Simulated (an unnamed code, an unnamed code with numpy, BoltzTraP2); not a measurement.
# RbZnCl3 (invented, perovskite type): |S| of electrons against n = N_ionised, fitted and tested on a withheld row

System: RbZnCl3 (invented, perovskite type), 1 Rb, 1 Zn and 3 Cl in the cell, space group Pm-3m. Cell as run: a = 4.898, b = 4.898, c = 4.898 Å, angles 90.0, 90.0, 90.0°, 5 atoms. From the study “RbZnCl3 (invented, perovskite type): polar coupling, polarons and model mobilities”.

Method: DFT PBEsol, scalar-relativistic, plane waves, PAW (unnamed code). Settings shared by all rows: cutoff 420 eV. The relaxation-time mobilities include in-scattering, computed again from the inputs after a first pass without it. The continuum model cannot tell whether a carrier traps itself on a few atoms, as holes do in many halides and oxides. Two models stand side by side: the polaron model dresses the carrier and counts polar modes alone, while the relaxation-time model keeps the bare mass and adds acoustic and impurity scattering, so their mobilities need not agree. Hellwarth's formula also reads low where kT is well under the phonon energy, by about 3kT/2ħω. These are closed-form models on parabolic, isotropic bands, good for trends.

Parabolic valleys; elastic rates added, polar scattering with in-scattering (Rode's ladder).

Computed values, one withheld:

```tsv
n = N_ionised (cm⁻³)	|S| of electrons (μV/K)
1.000e15	880
1.000e16	?
1.000e17	485
1.000e18	295
1.000e19	133
1.000e20	34
```

**Question.** Choose a law, fit it, and give the withheld |S| of electrons (n = N_ionised = 1.000e16 cm⁻³).

**Law.** For a non-degenerate semiconductor the Seebeck coefficient moves by (k/e) ln 10 = 198 μV/K for each decade of carriers, a straight line in log10 n. Only rows with |S| over 200 μV/K (a picked bound, near the onset of degeneracy) and past any maximum of |S| are used. In symbols, S = c0 + c1 log10 n, with |S| of electrons in μV/K.

**Fit.** Least squares on 3 rows: the means are 16.6667 for log10 n and 553.333 for the value; the sums about the means are Sxx = 4.66667 and Sxy = -911.667. So c1 = Sxy/Sxx = -195.36 and c0 = 553.333 − c1 × 16.6667 = 3809.29.

```tsv
n = N_ionised (cm⁻³)	log10 n	computed	fit	computed − fit
1.000e15	15	880	878.9	1.1
1.000e17	17	485	488.2	-3.2
1.000e18	18	295	292.8	2.2
```

The slope is -195 μV/K a decade, 98 % of the non-degenerate 198.

**Prediction.** At n = N_ionised = 1.000e16 cm⁻³, log10 n = 16, so the law predicts 683.5 μV/K. The computed value is 682 μV/K, 1.5 below the prediction (0.2 % of it). The row lies between fitted rows, so this is an interpolation.

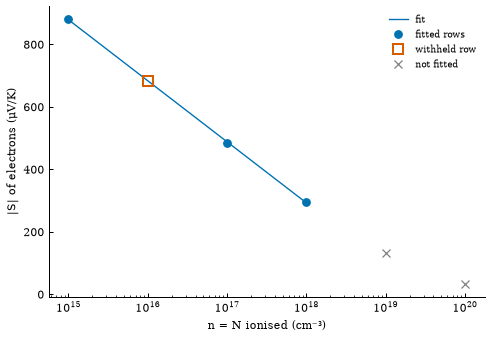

The rows, the fitted law and the withheld row.

Measured cost of this study's runs, whether or not they are used above (PBEsol, RbZnCl3, 5 atoms), all on 4 threads of Intel Xeon Platinum 8259CL at 2.50GHz (Skylake/Cascade Lake), shared host:

| program | run | k-mesh | cutoff | dense mesh | runs | wall time |
| --- | --- | --- | --- | --- | --- | --- |
| unnamed code | SCF | 4×4×4 | 420 eV | – | 3 | 1.1 to 5.3 s each |
| unnamed code | cell relaxation | 6×6×6 | 420 eV | – | 4 | 3.9 to 10 s each |
| unnamed code | SCF, dense-mesh levels and bands, from a saved state | 6×6×6 | 420 eV | 10×10×10 | 1 | 5.3 s |
| unnamed code | SCF and states at listed k-points, from a saved state | 6×6×6 | 420 eV | – | 1 | 6.5 s |
| BoltzTraP2 | BoltzTraP2 interpolation and integration | – | – | 10×10×10 | 1 | 8.1 s |
| unnamed code | SCF and states at listed k-points | 4×4×4 | 420 eV | – | 6 | 1.6 to 2.3 s each |
| unnamed code | DFPT phonons | 6×6×6 | 420 eV | – | 1 | 66 s |

[Launcher and loader lines and one remark on files are left out of these logs.]

[Logs are printed without paths, hosts, clocks, repeated set-up lines and the standing remarks that a program may print on its own settings, such as how far it seeks lower states.]

[Hosts, paths, dates, database ids (printed as entryN), source tags and the programs' standing remarks are cut or masked in the printed files.]
